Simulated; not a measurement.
# Debugging a many-body input for Bi2Te3 (quintuple layer)

What is wrong with this input for Bi2Te3 (quintuple layer)?

Calculated with an electronic-structure code; G0W0 on PBE, plane waves, PAW; PAW set soft_1.

## (1) The structure

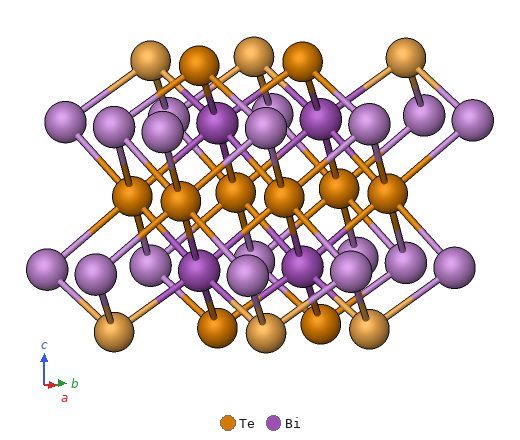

The starting structure, seen from the side, with the c axis up (tellurium orange, bismuth purple). 1×2×1 cells are drawn. Some periodic images of atoms are drawn too.

The cell holds 5 atoms: 3 Te and 2 Bi. Its edges and angles: a = 4.426 Å, b = 4.426 Å, c = 38.300 Å, α = 90.0°, β = 90.0°, γ = 120.0°. Vacuum lies along c.

The structure was relaxed with PBE. The runs that relaxed it are not among those shown. Spin-orbit coupling is left out unless a step names it. The Coulomb interaction is cut off across the vacuum.

## (2) First try

Contents of input.yaml:

```yaml
crystal:
  lattice:
    - [4.4255494105, 0.0, 0.0]
    - [-2.2127747053, 3.8326382152, 0.0]
    - [0.0, 0.0, 38.3]
  atoms:
    - { symbol: Te, position: [0.0, 0.0, 0.5] }
    - { symbol: Bi, position: [0.3333333333, 0.6666666667, 0.5538264211] }
    - { symbol: Bi, position: [0.6666666667, 0.3333333333, 0.4461735789] }
    - { symbol: Te, position: [0.6666666667, 0.3333333333, 0.5988334388] }
    - { symbol: Te, position: [0.3333333333, 0.6666666667, 0.4011665612] }
  periodic: [true, true, false]
kpoints:
  mp_grid: { grid: [1, 1, 1] }
hamiltonian:
  xc: pbe
  pseudopotentials: { kind: paw, paw: { folder: soft_1 } }
scf:
  occupations: { method: fixed }
gw:
  n_empty_bands: 685
  ecut_chi: 60
  qp_bands: [v2, c2]
  qp_kpoints: band_edges
  screening: { model: contour_deformation }
```

Run with:

```bash
$ dft run input.yaml --threads 4 --pin off --max-ram 17510MiB --backend cpu --events-out ev --progress --plain --runs-dir out
```

Numbers of over 12 decimals in the logs are rounded to 6 here.

What it wrote:

```text
Engine: dft, aarch64-unknown-linux-gnu
Pseudopotentials: kind: paw
Pseudopotential: Te, paw, valence charge 16, recommended cutoff 420 eV (normal), soft_1/Te.paw
Pseudopotential: Bi, paw, valence charge 15, recommended cutoff 420 eV (normal), soft_1/Bi.paw
Functional definition: PBE
  parameter kappa = 0.804
  parameter beta = 0.066725
  exchange = pbe_x(kappa = kappa, mu = beta*pi^2/3)
  correlation = pbe_c(beta = beta)
Crystal: 5 atoms, lattice volume = 649.627 Å³
Basis set: ecut = 420 eV, 12783 PW (Γ)
Bands: 47, of which v1, the nominal top of the filled ones, is band 39 counted from 1 (38 counted from 0)
Symmetry: 12 space group operations
Space group: P-3m1 (ITA 164), of the structure as read, at distance tolerance 8.7e-5 Å
k-points: 1
Non-local potential: Te, projectors of the file, l = 0: 2, l = 1: 2, l = 2: 2, l = 3: 1
Non-local potential: Bi, projectors of the file, l = 0: 2, l = 1: 2, l = 2: 2, l = 3: 1
PAW form: soft (Blöchl's): semilocal exchange-correlation on the pseudo side does not see the compensation charge
PAW one-centre angular grid: Te, 590 points (default); XC on 64 Gauss nodes
PAW one-centre angular grid: Bi, 590 points (default); XC on 64 Gauss nodes
Initial density: superposition of atomic densities (neutral atoms: chi_scale 0, normalization atom)
Initial wavefunctions: pseudopotential atomic-orbital guess
Functional: x = pbe(κ = 0.804, μ = 0.219515), c = pbe(β = 0.066725)
SCF iter   1: F=—  HF=-45723.982188 eV  |F-HF|=—  |Δ(HF+E_count)|=         —  Δρ=2.01e-2  dr2=7.98e0  ethr=3.10e-3  ⟨swp⟩=7.0  Hψ=173  notcnv=0  defer=5
preconditioner: auto → Resta (q_TF=auto, 1.916 Å⁻¹)  ε∞=2.2  [insulator: Δε(μ)=1.572 eV  Ē_g=7.007 eV  n_scr=100 (ndim 8)  ℏωp=7.7 eV  f_vac=0.702  ε∞_Penn≈2.2  vacuum switching on, ρ_ref=3.6e-3 e/Å³]
SCF iter   2: F=—  HF=-45724.240356 eV  |F-HF|=—  |Δ(HF+E_count)|=   2.58e-1  Δρ=1.88e-2  dr2=2.33e1  ethr=3.10e-3  ⟨swp⟩=5.0  Hψ=122  notcnv=0  defer=2  recentre
SCF iter   3: F=—  HF=-45723.240679 eV  |F-HF|=—  |Δ(HF+E_count)|=    1.00e0  Δρ=1.27e-2  dr2=4.84e0  ethr=3.10e-3  ⟨swp⟩=4.0  Hψ=89  notcnv=0  defer=5
SCF iter   4: F=—  HF=-45722.825564 eV  |F-HF|=—  |Δ(HF+E_count)|=   4.15e-1  Δρ=4.35e-3  dr2=2.64e-1  ethr=3.10e-3  ⟨swp⟩=3.0  Hψ=64  notcnv=0  defer=5
SCF iter   5: F=—  HF=-45722.886864 eV  |F-HF|=—  |Δ(HF+E_count)|=   6.13e-2  Δρ=2.28e-3  dr2=2.73e-1  ethr=3.39e-4  ⟨swp⟩=3.0  Hψ=74  notcnv=0  defer=6
SCF iter   6: F=—  HF=-45722.869625 eV  |F-HF|=—  |Δ(HF+E_count)|=   1.72e-2  Δρ=6.12e-4  dr2=1.23e-2  ethr=3.39e-4  ⟨swp⟩=2.0  Hψ=48  notcnv=0  defer=5
SCF iter   7: F=—  HF=-45722.870496 eV  |F-HF|=—  |Δ(HF+E_count)|=   8.72e-4  Δρ=1.58e-4  dr2=2.99e-4  ethr=1.57e-5  ⟨swp⟩=3.0  Hψ=81  notcnv=0  defer=5
SCF iter   8: F=—  HF=-45722.870583 eV  |F-HF|=—  |Δ(HF+E_count)|=   8.69e-5  Δρ=6.54e-5  dr2=2.67e-4  ethr=3.84e-7  ⟨swp⟩=4.0  Hψ=99  notcnv=0  defer=5
SCF iter   9: F=—  HF=-45722.870583 eV  |F-HF|=—  |Δ(HF+E_count)|=   1.07e-7  Δρ=2.08e-5  dr2=2.20e-5  ethr=3.43e-7  ⟨swp⟩=2.0  Hψ=53  notcnv=0  defer=5
SCF iter  10: F=—  HF=-45722.870585 eV  |F-HF|=—  |Δ(HF+E_count)|=   2.08e-6  Δρ=7.04e-6  dr2=2.18e-6  ethr=2.82e-8  ⟨swp⟩=3.0  Hψ=64  notcnv=0  defer=5
SCF iter  11: F=—  HF=-45722.870585 eV  |F-HF|=—  |Δ(HF+E_count)|=   2.06e-8  Δρ=1.99e-6  dr2=1.13e-7  ethr=2.80e-9  ⟨swp⟩=3.0  Hψ=70  notcnv=0  defer=5
SCF iter  12: F=-45722.870585 eV  HF=-45722.870585 eV  |F-HF|=4.50e-8  |Δ(HF+E_count)|=  7.49e-10  Δρ=9.80e-7  dr2=4.76e-8  ethr=1.28e-10  ⟨swp⟩=25.0  Hψ=265  notcnv=0
SCF 1 converged in 12 iterations: F = -45722.870585 eV  dr2 = 4.76e-8
[...]
NSCF: frozen V_eff on 1 k-points
G₀W₀ screening: q 1/1
G₀W₀ self-energy: k 1/1
NSCF: frozen V_eff on 1 k-points
NSCF: frozen V_eff on 1 k-points
[...]
SCF converged after 12 iterations
Free energy (F): -45722.870585 eV
Harris-Foulkes:  -45722.870585 eV  (|F-HF|=4.50e-8)
Internal energy: -45722.870585 eV  (E = F + TS)
E sigma→0 (E₀):  -45722.870585 eV
Fermi energy:    -6.330750 eV
--- Per-component energies (eV) ---
  E_band       = -2097.271209
  E_kinetic    = 1049.689031
  E_local      = -214395.846949  (includes V_loc(G=0)·N_el)
  E_nonlocal   = 1022.761148
  E_hartree    = 106292.915099
  E_xc         = -674.301760
  E_vxc        = -572.063111  (∫ρ·V_xc dr)
  E_paw        = -35345.600088  (= ΣΔE_a)
  E_vpaw       = -1787.597308  (= ΣTr[D̂ρ^β])
  E_aug_tail   = 0.000673  (compensation charges beyond the density's cutoff)
  E_ewald      = 96327.512260
  E_smearing   = -0.000000  (= −TS)
  E_closure    = 0.000000  (closes the sum)
  Σ components = -45722.870585   (vs F -45722.870585, Δ=0.00e0)
--- Band table (eV) ---
  k-point 0: bands = [... 35 lower, -6.6517, -6.3645, -6.3308, -6.3308, -5.0965, -4.5699, -4.5699, -3.7962, ... 4 higher]
--- G₀W₀: contour deformation, 7 samples at zero and on the imaginary axis and 1 off it, 1 q-point, 685 empty bands' worth ---
  eigenvalues of the whole cell's RPA ε∞ on this k-mesh (on a slab, of 1 + 4πα/V) = 1.2618, 36.6008, 36.6008; static W/v taken at q = 0 is -0.000696
  gw.qp_kpoints: band_edges: 1 of 1 stored k-point solved, in 1 pass; an edge of the gap read off the rows below is read off those points alone
    ik  band        ε_KS         Σx   Σc(E_QP)       V_xc       Z   E_QP_lin       E_QP  E_QP is
     0    38     -6.3308   -13.1521     1.8196   -13.6899  0.6906    -4.0529    -3.9734  root
     0    39     -6.3308   -13.1521     1.8196   -13.6899  0.6906    -4.0529    -3.9734  root
     0    40     -5.0965   -11.6599    -3.2541   -12.3963  0.7107    -7.6283    -7.6141  root
     0    41     -4.5699   -12.0491    -3.2498   -12.9452  0.7039    -6.8666    -6.9237  root
```

It took 50 s on 4 threads of Arm Neoverse V1, shared host; peak memory 1.9 GiB.

**What went wrong?**

The run ended normally, though the input holds a fault or crude settings.

The fault: one k-point. One point can't sample the density or the screening of a small cell, and the band edges may lie elsewhere in the zone.

It printed a gap of -3.64 eV, which is an artefact of the settings.

## (3) A better input

Now the one-shot GW correction: screening in the RPA, then the self-energy of the levels asked for. This step takes PAW set soft_1 files.

input.yaml, as its differences from that of step 2:

```diff
@@ -13,3 +13,3 @@
 kpoints:
-  mp_grid: { grid: [1, 1, 1] }
+  mp_grid: { grid: [6, 6, 1] }
 hamiltonian:
@@ -19,5 +19,6 @@
   occupations: { method: fixed }
+  convergence: { dr2_threshold: 1.0e-10 }
 gw:
-  n_empty_bands: 685
-  ecut_chi: 60
+  n_empty_bands: 773
+  ecut_chi: 65.0
   qp_bands: [v2, c2]
```

What it wrote:

```text
[...]
Crystal: 5 atoms, lattice volume = 649.627 Å³
Basis set: ecut = 420 eV, 12783 PW (Γ)
Bands: 47, of which v1, the nominal top of the filled ones, is band 39 counted from 1 (38 counted from 0)
[... 1 set-up line as in the run before ...]
[...]
k-points: 7 of 36
[...]
iter 1 solved again at ethr=2.25e-3 eV; its pass at ethr=3.10e-3 eV (dr2=1.76e0 eV) is discarded
[...]
SCF iter  12: F=-45739.791201 eV  HF=-45739.791201 eV  |F-HF|=1.09e-10  |Δ(HF+E_count)|=  1.38e-10  Δρ=5.06e-8  dr2=1.55e-11  ethr=1.00e-12  ⟨swp⟩=24.1  Hψ=2385  notcnv=0
SCF 1 converged in 12 iterations: F = -45739.791201 eV  dr2 = 1.55e-11
[...]
NSCF: frozen V_eff on 7 k-points
G₀W₀ screening: q 1/7
[... further progress lines ...]
SCF converged after 12 iterations
Free energy (F): -45739.791201 eV
[...]
Internal energy: -45739.791201 eV  (E = F + TS)
E sigma→0 (E₀):  -45739.791201 eV
[...]
0    38     -5.7186   -15.1736     1.2063   -13.7004  0.7068    -5.9882    -5.9855  root
     0    39     -5.7186   -15.1736     1.2063   -13.7004  0.7068    -5.9882    -5.9855  root
     0    40     -4.4857    -9.4967    -2.8896   -12.5951  0.7387    -4.2756    -4.2769  root
     0    41     -3.8528   -10.1502    -2.6871   -13.0360  0.7228    -3.6529    -3.6541  root
     1    38     -5.6630   -15.2553     1.2353   -13.7622  0.7062    -5.9232    -5.9208  root
     1    39     -5.4778   -15.0019     0.9909   -13.7976  0.7074    -5.6930    -5.6913  root
     1    40     -4.0213    -9.7757    -2.8588   -12.8466  0.7307    -3.8078    -3.8092  root
     1    41     -3.5127   -10.3144    -2.8178   -13.3551  0.7183    -3.2882    -3.2899  root
[...]
6    38     -5.8173   -14.8437     1.2053   -13.3859  0.7026    -6.0723    -6.0698  root
     6    39     -5.8173   -14.8437     1.2053   -13.3859  0.7026    -6.0723    -6.0698  root
     6    40     -3.4477    -9.1239    -3.0311   -12.3523  0.7216    -3.2492    -3.2505  root
     6    41     -2.8642    -9.9384    -3.1999   -13.3866  0.7063    -2.6134    -2.6159  root
[key lines of the parts left out:]
Fermi energy:    -5.477839 eV
```

Elapsed: 16 min, on 4 threads; peak memory 7.9 GiB.

Numbers from this step:

```yaml
bands_summed: 812
plane_waves_in_the_screening_matrix: 741
q_points_in_the_mesh: 36
g0w0_gap_on_the_mesh: 1.414 eV
k_of_the_valence_top: 0, 0.1667, 0
k_of_the_conduction_bottom: 0, 0, 0
starting_gap_on_the_mesh: 0.9921 eV
z_at_the_valence_top: 0.7074
z_at_the_conduction_bottom: 0.7387
least_direct_g0w0_gap_on_the_computed_points: 1.709 eV
```

The gap on the mesh goes from 0.99 eV to 1.41 eV, a correction of +0.42 eV. Between the two edge states, bare exchange in place of the xc potential would open the gap by 4.30 eV, and correlation takes back 3.88 eV.

## (4) What came out

```yaml
first_try: converged after 50 s
better_run: G0W0 gap on the mesh 1.41 eV (6×6×1 mesh, 773 empty bands, screening to 65 eV, PAW set soft_1 files)
```

In words: The second run differs in: mesh, empty bands and screening cutoff (eV). Bands and cutoff are finite, so the gap is not at the basis limit. The miss can reach some tenths of an eV and take either sign; the mesh is an error of its own. Where an edge is built on 6p states of lead, bismuth or thallium, scalar-relativistic gaps usually stand too wide, by a few tenths to over one eV. The mesh in the plane is coarse for a sheet; gap and any exciton binding can still move on denser ones. The many-body steps are scalar-relativistic: spin-orbit coupling is not in them.

[Paths, hosts, dates, memory and timing lines, banners, echoed tables and standing remarks are left out of the program output.]

[Logs are printed without paths, hosts, clocks, repeated set-up lines and the standing remarks that a program may print on its own settings, such as how far it seeks lower states.]

[Runs of the session that timed out or met a known fault of the program may be left out.]

[Cells called generated may have been cut or substituted from an entry of the Crystallography Open Database or the Materials Project.]

[Hosts, paths, dates, database ids (printed as entryN), source tags and the programs' standing remarks are cut or masked in the printed files.]
